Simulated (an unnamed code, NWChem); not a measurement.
## Ligand exchange: InH2(OH) + C2H10OSi3 → SiH3(InH2) + C2H8O2Si2

Gas-phase species: InH2(OH), singlet; C2H10OSi3 `C=C[Si](O)([SiH3])[SiH3]`, singlet; SiH3(InH2), singlet; C2H8O2Si2 `C=C[Si](O)(O)[SiH3]`, singlet. The partners trade OH for SiH3: In–OH and Si–SiH3 bonds give way to In–SiH3 and Si–OH.

Shapes, held fixed at every level: PBE0-D4/def2-TZVP. Flexible molecules stand in one conformer, not always the lowest. Programs: the unnamed code. Electronic energies: no zero-point or thermal term.

```csv
level,kind,ΔE (kJ/mol),less CCSD(T)/def2-TZVPP
HF/def2-TZVPP,Hartree–Fock,-123.8,-22.0
PBE-D4/def2-TZVPP,GGA,-85.5,+16.3
r2SCAN-D4/def2-TZVPP,meta-GGA,-96.5,+5.3
wB97M-V/def2-TZVPP,range-separated hybrid,-107.6,-5.8
B2PLYP/def2-TZVPP,double hybrid,-101.5,+0.3
MP2/def2-TZVPP,perturbation theory,-102.2,-0.4
CCSD/def2-TZVPP,coupled cluster or CI,-107.1,-5.3
CCSD(T)/def2-TZVPP,coupled cluster or CI,-101.8,0.0
```

The highest level, CCSD(T)/def2-TZVPP, gives ΔE = -101.8 kJ/mol; the levels span -123.8 to -85.5. The column of differences is taken from that level and isn't an error. No measured value is set beside it here. For atoms past krypton def2 sets carry core potentials with scalar relativity. Outer-core shells of In are correlated, in sets that cover them unevenly.

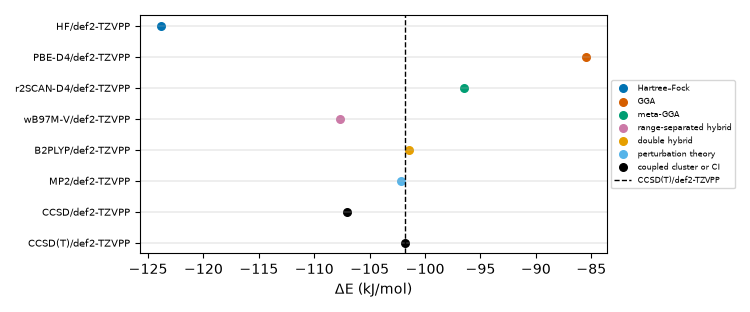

The values of the table, level by level.
